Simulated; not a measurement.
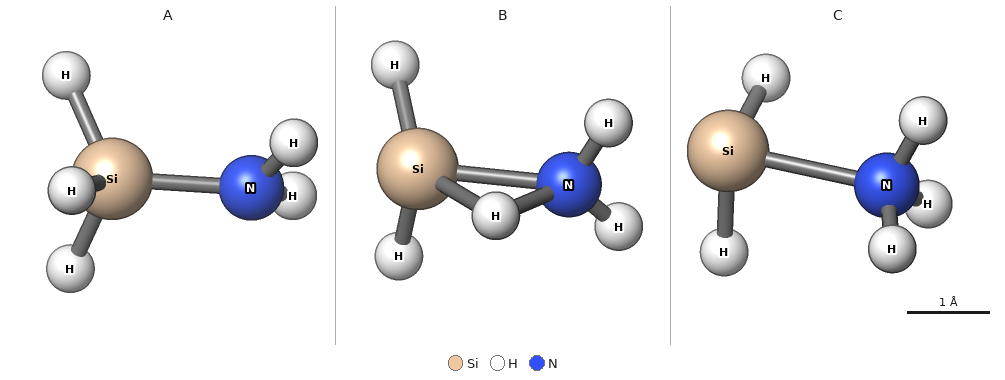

Three geometries of SiNH$_{5}$: a saddle point and the two minima that it joins, in shuffled order. The picture is a ball-and-stick view, seen at a tilt. Sticks join atoms that are closer than about 1.2 times the sum of their covalent radii (a little more with hydrogen).

Stationary points at PBE0-D4/def2-TZVP, single-point energies with CCSD(T)/CBS, wB97X-V, B2PLYP, PBE0-D4, wB97M-V, RPA@PBE (def2-TZVPP where no basis is named). The energies are electronic, without zero-point or thermal terms, and both ends are the minima reached downhill from the saddle, with any fragments still in contact. CCSD(T)/CBS stands for a frozen-core estimate: MP2 correlation extrapolated from def2-TZVPP and def2-QZVPP, CCSD(T) minus MP2 from the smaller set.

**Identify the saddle point and describe the reaction.**

Frame B is the saddle point. From C over the saddle to A, a bond forms: H–Si (2.57 → 1.62 → 1.49 Å). A bond breaks: H–N (1.01 → 1.36 → 2.60 Å). Bonds that stay but change much: N–Si (2.04 → 1.89 → 1.72 Å). The saddle has one imaginary mode, 1591i cm⁻¹. With CCSD(T)/CBS the barrier is 38.2 kcal/mol from C and 75.3 kcal/mol from A, and A lies 37.1 kcal/mol below C.

```
      level  barrier from C (kcal/mol)  barrier from A (kcal/mol)  A less C (kcal/mol)
CCSD(T)/CBS                       38.2                       75.3                −37.1
    wB97X-V                       38.6                       76.3                −37.7
     B2PLYP                       37.3                       74.6                −37.3
    PBE0-D4                       36.1                       70.7                −34.7
    wB97M-V                       39.3                       74.2                −34.9
    RPA@PBE                       38.7                       73.2                −34.5
```

Against CCSD(T)/CBS, wB97X-V comes closest on the barrier from C (+0.4 kcal/mol) and PBE0-D4 misses most (−2.2 kcal/mol).

Time and hardware: 18 of the runs behind this (inputs of 7 atoms) needed 1 to 27 s of wall time each (median 2.5 s), on 2 threads of Arm Neoverse V2. For example: PBE0-D4/def2-TZVPP (3 runs), 1 to 1.1 s each; wB97X-V/def2-TZVPP (3 runs), 3.2 to 3.5 s each; wB97M-V/def2-TZVPP (3 runs), 3.4 to 3.8 s each; PBE0-D4/def2-TZVP vibrational analysis (3 runs), 25 to 27 s each. Launch command: `dft run in.yaml --threads 2 --pin off --events-out ev --progress --plain --max-ram 4352MiB`. This isn't a like-for-like benchmark. The hosts were shared with other jobs. The program was a development build.
